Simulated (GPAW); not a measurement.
# RuBr2 (1T monolayer): G0W0 on several meshes in GPAW

Aim: the GW shift of RuBr2 (1T monolayer) against the k mesh.

Program: GPAW 26.7.0. Level of theory: LDA and many-body steps on it, plane waves. Results are calculated unless marked as measured.

**1. The structure**

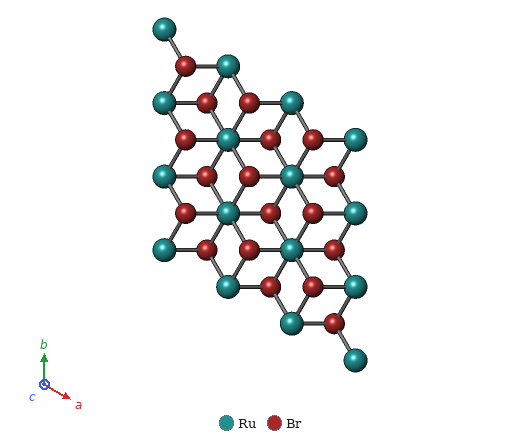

Start, viewed from above; ruthenium teal, bromine red. 3×3×1 cells are drawn. Some periodic images of atoms are drawn too.

The cell holds 3 atoms: 1 Ru and 2 Br. Its edges and angles: a = 3.688 Å, b = 3.688 Å, c = 14.200 Å, α = 90.0°, β = 90.0°, γ = 120.0°. Vacuum lies along c.

Coordinates:

```
Ru Br
1.0
     3.68790    0.00000    0.00000
    -1.84395    3.19382    0.00000
     0.00000    0.00000   14.20000
Ru Br
1 2
Direct
  0.00000 0.00000 0.50000
  0.33333 0.66667 0.59027
  0.66667 0.33333 0.40973
```

The structure was relaxed with LDA. The runs that relaxed it are not among those shown.

**2. Empty states on the mesh, 9×9×1 mesh, 281 bands**

This step: GPAW 26.7.0; DFT, LDA, plane waves, PAW.

The sums over transitions need many empty states on a uniform mesh; this step solves for them.

run.py reads:

```python
import json
import numpy as np
from gpaw.mpi import world
from gpaw import GPAW

calc = GPAW('gs.gpw').fixed_density(kpts={'size': (9, 9, 1), 'gamma': True},
    parallel={'domain': 1, 'band': 1},
    txt='nscf.txt')
calc.diagonalize_full_hamiltonian(nbands=281)
calc.write('full.gpw', mode='all')
res = {}
kpts = calc.get_ibz_k_points()
res['kpts'] = kpts
res['eigenvalues'] = [calc.get_eigenvalues(kpt=k) for k in range(len(kpts))]
res['n_electrons'] = calc.get_number_of_electrons()

if world.rank == 0:
    with open('result.json', 'w') as f:
        json.dump(res, f, default=lambda x: x.tolist())
```

Command:

```bash
> mpirun -n 8 gpaw python run.py
```

Numbers of over 12 decimals in the logs are rounded to 6 here.

The program printed:

```text
Diagonalizing LCAO Hamiltonian
Converting LCAO to pw mode
convergence criteria:
- Maximum integral of absolute [eigenst]ate change: 4e-08 eV^2 / valence electron
maximum number of iterations: 100

SCF iterations
|iter     |     time |      energy | eigst |  dens |
|iter:   1|  |             | +0.71 |       |
|iter:   2|  |             | -0.50 |       |
|iter:   3|  |             | -1.03 |       |
[...]
|iter:  11|  |             | -6.70 |       |
|iter:  12|  |             | -7.15 |       |
|iter:  13|  |             | -7.53c|       |
SCF steps: 13
  __  _  _
 | _ |_)|_||  |
 |__||  | ||/\| - 26.7.0

Input parameters:
  mode=PW(ecut=450.000000),
  convergence={'density': 1e-06, 'bands': -3},
  gpts=array([20, 20, 70]),
  kpts=MonkhorstPack(size=(9, 9, 1), gamma=True),
  maxiter=100,
  nbands=22,
  occupations=Occupations(name='fermi-dirac', width=0.001, fixmagmom=False),
  parallel={'domain': 1, 'band': 1},
  xc=XC(name='LDA')
Matrix size: 3637x3637
# Writing to full.gpw (mode='all')
  [... matrices ...]

timing:  # [seconds]
  Total: 120.593  # ━━━━━━━━━━━━━━━━━━━━━━━━━━━━━━━━━━━━━━━━━━━━━━━━━━━━━━━━━
```

It took 2.1 min on 8 MPI ranks of Arm Neoverse V2, shared host; peak memory 7.9 GiB.

This step gave:

| Quantity | Value |
| --- | --- |
| gap | 1.024 eV |
| k of the valence top | 0.2222, 0, 0 |
| k of the conduction bottom | 0.2222, 0, 0 |
| least direct gap | 1.024 eV |
| k points computed | 12 |
| lowest point of the top converged band, above the valence top | 76.5581 eV |

On this mesh the gap is 1.024 eV.

**3. 9×9×1**

Now the one-shot GW correction: screening in the RPA, then the self-energy of the levels asked for.

This step: G0W0 on LDA, plane waves, PAW.

run.py reads:

```python
import json
import numpy as np
from gpaw.mpi import world
from gpaw.response.g0w0 import G0W0

gw = G0W0('full.gpw',
    filename='gw',
    kpts=[0, 3],
    bands=(13, 17),
    ecut=48,
    nbands=126,
    truncation='2D',
    integrate_gamma='sphere',
    q0_correction=True,
    frequencies={'type': 'nonlinear', 'domega0': 0.15, 'omega2': 15.0},
    eta=0.1,
    nblocksmax=True)
gw.calculate()
res = {mode: {k: v for k, v in r.items() if k != 'sigma_eskwn'}
       for mode, r in gw.all_results.items()}

if world.rank == 0:
    with open('result.json', 'w') as f:
        json.dump(res, f, default=lambda x: x.tolist())
```

Command:

```bash
> mpirun -n 8 gpaw python run.py
```

The program printed:

```text
Using integrator: PointIntegrator
NonLinearFrequencyDescriptor(from 0.000 to 118.739 eV, 186 points)
Nonperiodic BCs:  [False False  True]
Using integrator: PointIntegrator
NonLinearFrequencyDescriptor(from 0.000 to 118.739 eV, 186 points)
Nonperiodic BCs:  [False False  True]
Applying analytical 2D correction to W:
    Evaluating Gamma point contribution to W on a 17x17x1 grid
  ___  _ _ _
 |   || | | |
 | | || | | |
 |__ ||_____|
 |___|

BZ k-points: Symmetries present (total): 12

  [... matrices ...]
81 k-points: 9 x 9 x 1 Monkhorst-Pack grid
12 k-points in the irreducible part of the Brillouin zone
       k-points in crystal coordinates                weights
   0:     0.00000000    0.00000000    0.00000000          1/81
   1:     0.11111111    0.00000000    0.00000000          6/81
   2:     0.22222222   -0.11111111    0.00000000          6/81
   3:     0.22222222    0.00000000    0.00000000          6/81
   4:     0.33333333   -0.11111111    0.00000000         12/81
   5:     0.33333333    0.00000000    0.00000000          6/81
   6:     0.33333333    0.33333333    0.00000000          2/81
   7:     0.44444444   -0.22222222    0.00000000          6/81
   8:     0.44444444   -0.11111111    0.00000000         12/81
   9:     0.44444444    0.00000000    0.00000000          6/81
          ...
  11:     0.44444444    0.44444444    0.00000000          6/81

Distributing spins, k-points and bands (1 x 2 x 4) over 1 process
Number of blocks: 8

Quasi particle states:
k-points (IBZ indices): [0, 3]
Band range: (13, 17)
  [... matrices ...]
Computational parameters:
Plane wave cut-off: 48 eV
Number of bands: 126
Coulomb cutoff: 2D
Broadening: 0.1 eV

fxc modes: GW
Kernel: RPA
Using full-frequency real axis integration
Summing all q:

Calculating screened Coulomb potential
2D Coulomb truncation
NonLinearFrequencyDescriptor(from 0.000 to 118.739 eV, 186 points)
Removing empty qpoint cache files...

Calculating chi0 body with:
    Ground state adapter containing:
    Number of spins: 1
    Number of kpoints: 81
    Number of irreducible kpoints: 12
    Number of completely occupied states: 15
    Number of partially occupied states: 15
    Occupied states memory: 6.40869140625 M / cpu

    Linear response parametrization:
    q_c: [0.0, 0.0, 0.0]
    Number of frequency points: 186
    Planewave cutoff: 48.0
    Number of bands: 126
    Number of planewaves: 125
    Broadening (eta): 0.1
    comm.size: 8
    kncomm.size: 1
    blockcomm.size: 8

    Memory estimate of potentially large arrays:
        chi0_wGG: 5.543232 M / cpu
Integrating chi0 body.

Symmetries of q_c:
    Direct symmetries (Uq -> q): 12
    Indirect symmetries (TUq -> q): 0
In total 12 allowed symmetries.

  [... matrices ...]
12 groups of equivalent kpoints. 85.185185% reduction.

Integral kind: spectral function
Integrating chi0 head and wings.

Symmetries of q_c:
    Direct symmetries (Uq -> q): 12
    Indirect symmetries (TUq -> q): 0
In total 12 allowed symmetries.

  [... matrices ...]
12 groups of equivalent kpoints. 85.185185% reduction.

Integral kind: spectral function wings

Calculating chi0 body with:
    Ground state adapter containing:
    Number of spins: 1
    Number of kpoints: 81
    Number of irreducible kpoints: 12
    Number of completely occupied states: 15
    Number of partially occupied states: 15
[... the further q-points ...]

Results:
f:      Occupation numbers
eps:     KS-eigenvalues [eV]
vxc:     KS vxc [eV]
exx:     Exact exchange [eV]
sigma:   Self-energies [eV]
dsigma:  Self-energy derivatives
Z:       Renormalization factors
qp:      QP-energies [eV]

k-point 0 (0): (0.000, 0.000, 0.000)                GW
band       f     eps     vxc     exx   sigma  dsigma       Z      qp
                                                                   GW
  13   1.000  -1.880 -22.181 -25.775   4.338  -0.670   0.599  -1.435
  14   1.000  -0.766 -21.840 -25.463   4.069  -0.505   0.664  -0.470
  15   0.000   1.522 -22.706 -17.470  -2.882  -0.542   0.649   3.048
  16   0.000   1.522 -22.706 -17.471  -2.881  -0.542   0.649   3.048

k-point 1 (3): (0.222, 0.000, 0.000)                GW
band       f     eps     vxc     exx   sigma  dsigma       Z      qp
                                                                   GW
  13   1.000  -1.095 -22.667 -26.304   4.204  -0.512   0.661  -0.721
  14   1.000  -0.526 -22.796 -26.376   4.087  -0.471   0.680  -0.181
  15   0.000   0.497 -20.920 -15.810  -2.802  -0.400   0.714   2.145
  16   0.000   1.198 -22.395 -16.880  -3.097  -0.484   0.674   2.827
```

The job ended after 1.8 min (8 MPI ranks; peak memory 3.4 GiB; 13 min of CPU time).

Numbers from this step:

| Property | Result |
| --- | --- |
| G0W0 gap on the points computed | 2.326 eV |
| least direct G0W0 gap on the computed points | 2.326 eV |
| Z at the valence top | 0.6799 |
| Z at the conduction bottom | 0.7143 |
| starting gap on the mesh | 1.024 eV |
| k of the valence top | 0.2222, 0, 0 |
| k of the conduction bottom | 0.2222, 0, 0 |

The gap on the mesh goes from 1.02 eV to 2.33 eV, a correction of +1.30 eV.

**4. Empty states on the mesh, 6×6×1 mesh, 136 bands**

This step: DFT, LDA, plane waves, PAW.

run.py reads:

```python
import json
import numpy as np
from gpaw.mpi import world
from gpaw import GPAW

calc = GPAW('gs.gpw').fixed_density(kpts={'size': (6, 6, 1), 'gamma': True},
    nbands=158,
    convergence={'bands': 136},
    txt='nscf.txt')
calc.write('full.gpw', mode='all')
res = {}
kpts = calc.get_ibz_k_points()
res['kpts'] = kpts
res['eigenvalues'] = [calc.get_eigenvalues(kpt=k) for k in range(len(kpts))]
res['n_electrons'] = calc.get_number_of_electrons()

if world.rank == 0:
    with open('result.json', 'w') as f:
        json.dump(res, f, default=lambda x: x.tolist())
```

Command:

```bash
> mpirun -n 8 gpaw python run.py
```

The program printed:

```text
Diagonalizing LCAO Hamiltonian
Converting LCAO to pw mode
convergence criteria:
- Maximum integral of absolute [eigenst]ate change: 4e-08 eV^2 / valence electron
maximum number of iterations: 100

SCF iterations
|iter     |     time |      energy | eigst |  dens |
|iter:   1|  |             | +4.03 |       |
|iter:   2|  |             | +2.80 |       |
|iter:   3|  |             | +1.69 |       |
[...]
|iter:  13|  |             | -6.32 |       |
|iter:  14|  |             | -6.98 |       |
|iter:  15|  |             | -7.68c|       |
SCF steps: 15
  __  _  _
 | _ |_)|_||  |
 |__||  | ||/\| - 26.7.0

Input parameters:
  mode=PW(ecut=450.000000),
  convergence={'bands': 136},
  gpts=array([20, 20, 70]),
  kpts=MonkhorstPack(size=(6, 6, 1), gamma=True),
  maxiter=100,
  nbands=158,
  occupations=Occupations(name='fermi-dirac', width=0.001, fixmagmom=False),
  parallel={},
  xc=XC(name='LDA')
# Writing to full.gpw (mode='all')
  [... matrices ...]

timing:  # [seconds]
  Total: 0.090  # ━━━━━━━━━━━━━━━━━━━━━━━━━━━━━━━━━━━━━━━━━━━━━━━━━━━━━━━━━━━
```

Wall time 21 s (8 MPI ranks); peak memory 1.5 GiB; 2.5 min of CPU time.

Numbers from this step:

| Quantity | Value |
| --- | --- |
| gap | 1.209 eV |
| k of the valence top | 0.1667, 0, 0 |
| k of the conduction bottom | 0.1667, 0, 0 |
| least direct gap | 1.209 eV |
| k points computed | 7 |
| lowest point of the top converged band, above the valence top | 44.98 eV |

On this mesh the gap is 1.209 eV.

**5. 6×6×1**

This step: G0W0 on LDA, plane waves, PAW.

run.py reads:

```python
import json
import numpy as np
from gpaw.mpi import world
from gpaw.response.g0w0 import G0W0

gw = G0W0('full.gpw',
    filename='gw',
    kpts=[0, 1],
    bands=(13, 17),
    ecut=48,
    nbands=126,
    truncation='2D',
    integrate_gamma='sphere',
    q0_correction=True,
    frequencies={'type': 'nonlinear', 'domega0': 0.15, 'omega2': 15.0},
    eta=0.1,
    nblocksmax=True)
gw.calculate()
res = {mode: {k: v for k, v in r.items() if k != 'sigma_eskwn'}
       for mode, r in gw.all_results.items()}

if world.rank == 0:
    with open('result.json', 'w') as f:
        json.dump(res, f, default=lambda x: x.tolist())
```

Command:

```bash
> mpirun -n 8 gpaw python run.py
```

The program printed:

```text
Using integrator: PointIntegrator
NonLinearFrequencyDescriptor(from 0.000 to 118.739 eV, 186 points)
Nonperiodic BCs:  [False False  True]
Using integrator: PointIntegrator
NonLinearFrequencyDescriptor(from 0.000 to 118.739 eV, 186 points)
Nonperiodic BCs:  [False False  True]
Applying analytical 2D correction to W:
    Evaluating Gamma point contribution to W on a 25x25x1 grid
  ___  _ _ _
 |   || | | |
 | | || | | |
 |__ ||_____|
 |___|

BZ k-points: Symmetries present (total): 12

  [... matrices ...]
36 k-points: 6 x 6 x 1 Monkhorst-Pack grid + [1/12,1/12,0.000000]
7 k-points in the irreducible part of the Brillouin zone
       k-points in crystal coordinates                weights
   0:     0.00000000    0.00000000    0.00000000          1/36
   1:     0.16666667    0.00000000    0.00000000          6/36
   2:     0.33333333   -0.16666667    0.00000000          6/36
   3:     0.33333333    0.00000000    0.00000000          6/36
   4:     0.33333333    0.33333333    0.00000000          2/36
   5:     0.50000000    0.33333333    0.00000000         12/36
   6:     0.50000000    0.50000000    0.00000000          3/36

Distributing spins, k-points and bands (1 x 2 x 4) over 1 process
Number of blocks: 8

Quasi particle states:
k-points (IBZ indices): [0, 1]
Band range: (13, 17)
  [... matrices ...]
Computational parameters:
Plane wave cut-off: 48 eV
Number of bands: 126
Coulomb cutoff: 2D
Broadening: 0.1 eV

fxc modes: GW
Kernel: RPA
Using full-frequency real axis integration
Summing all q:

Calculating screened Coulomb potential
2D Coulomb truncation
NonLinearFrequencyDescriptor(from 0.000 to 118.739 eV, 186 points)
Removing empty qpoint cache files...

Calculating chi0 body with:
    Ground state adapter containing:
    Number of spins: 1
    Number of kpoints: 36
[...]
q_c: [1.3877787807814457e-17, 1.3877787807814457e-17, 0.0]
    Number of frequency points: 186
    Planewave cutoff: 48.0
    Number of bands: 126
    Number of planewaves: 125
    Broadening (eta): 0.1
    comm.size: 8
    kncomm.size: 1
    blockcomm.size: 8

    Memory estimate of potentially large arrays:
        chi0_wGG: 5.543232 M / cpu
Integrating chi0 body.

Symmetries of q_c:
    Direct symmetries (Uq -> q): 12
    Indirect symmetries (TUq -> q): 0
In total 12 allowed symmetries.

  [... matrices ...]
7 groups of equivalent kpoints. 80.555556% reduction.

Integral kind: spectral function
Integrating chi0 head and wings.

Symmetries of q_c:
    Direct symmetries (Uq -> q): 12
    Indirect symmetries (TUq -> q): 0
In total 12 allowed symmetries.

  [... matrices ...]
7 groups of equivalent kpoints. 80.555556% reduction.

Integral kind: spectral function wings

Calculating chi0 body with:
    Ground state adapter containing:
    Number of spins: 1
    Number of kpoints: 36
    Number of irreducible kpoints: 7
    Number of completely occupied states: 15
    Number of partially occupied states: 15
[... the further q-points ...]

Results:
f:      Occupation numbers
eps:     KS-eigenvalues [eV]
vxc:     KS vxc [eV]
exx:     Exact exchange [eV]
sigma:   Self-energies [eV]
dsigma:  Self-energy derivatives
Z:       Renormalization factors
qp:      QP-energies [eV]

k-point 0 (0): (0.000, 0.000, 0.000)                GW
band       f     eps     vxc     exx   sigma  dsigma       Z      qp
                                                                   GW
  13   1.000  -1.880 -22.181 -25.776   4.274  -0.659   0.603  -1.471
  14   1.000  -0.766 -21.840 -25.469   4.005  -0.497   0.668  -0.515
  15   0.000   1.522 -22.706 -17.465  -2.814  -0.527   0.655   3.111
[...]
k-point 1 (1): (0.167, 0.000, 0.000)                GW
band       f     eps     vxc     exx   sigma  dsigma       Z      qp
                                                                   GW
[...]
15   0.000   0.652 -20.897 -15.904  -2.669  -0.408   0.710   2.302
  16   0.000   1.270 -22.415 -17.023  -2.941  -0.489   0.672   2.917
```

The job ended after 32 s (8 MPI ranks; peak memory 2.5 GiB; 3.8 min of CPU time).

Numbers from this step:

```
G0W0 gap on the points computed              : 2.578 eV
least direct G0W0 gap on the computed points : 2.578 eV
Z at the valence top                         : 0.6840
Z at the conduction bottom                   : 0.7102
starting gap on the mesh                     : 1.209 eV
k of the valence top                         : 0.1667, 0, 0
k of the conduction bottom                   : 0.1667, 0, 0
```

Against G0W0 in GPAW (9×9×1 mesh, 126 bands, screening to 48 eV, full frequency, Hilbert transform), the gap moves by +0.251 eV.

**6. Side by side**

Times are wall times on 8 MPI ranks of Arm Neoverse V2, shared host, good to a factor of about two.

| run | mesh | bands | screening cutoff (eV) | DFT gap (eV) | gap on the mesh (eV) | direct (eV) | time |
| --- | --- | --- | --- | --- | --- | --- | --- |
| 9×9×1 | 9×9×1 | 126 | 48 | 1.024 | 2.326 | 2.326 | 1.8 min |
| 6×6×1 | 6×6×1 | 126 | 48 | 1.209 | 2.578 | 2.578 | 32 s |

**7. Summary of results**

| Property | Result |
| --- | --- |
| 9×9×1 | 2.326 eV |
| 6×6×1 | 2.578 eV |
| known limits | not at the basis limit; no spin polarisation; d states lean on the start; no spin-orbit coupling |

What this shows: 6×6×1: +0.251 eV against 9×9×1, +0.186 eV of it in the start. Bands and cutoff are finite, so the gap is not at the basis limit. The miss can reach some tenths of an eV and take either sign; the mesh is an error of its own. These stock PAW sets were not made for GW; the filled d or f shell of Br lies in the frozen core, which bears on start and correction. In the G0W0 runs levels were corrected at 2 k points alone, so a gap called «on the mesh» is the least over those, and an edge elsewhere would be missed. The runs have no spin polarisation. For a closed low-spin shell that is the natural state; where a d or f shell is open it is a constraint, and the gap is then not the crystal's own. With d states at the gap, one-shot GW leans hard on its start. The many-body steps are scalar-relativistic: spin-orbit coupling is not in them.

[Paths, hosts, dates, memory and timing lines, banners, echoed tables and standing remarks are left out of the program output.]

[Logs are printed without paths, hosts, clocks, repeated set-up lines and the standing remarks that a program may print on its own settings, such as how far it seeks lower states.]

[Runs of the session that timed out or met a known fault of the program may be left out.]

[Hosts, paths, dates, database ids (printed as entryN), source tags and the programs' standing remarks are cut or masked in the printed files.]
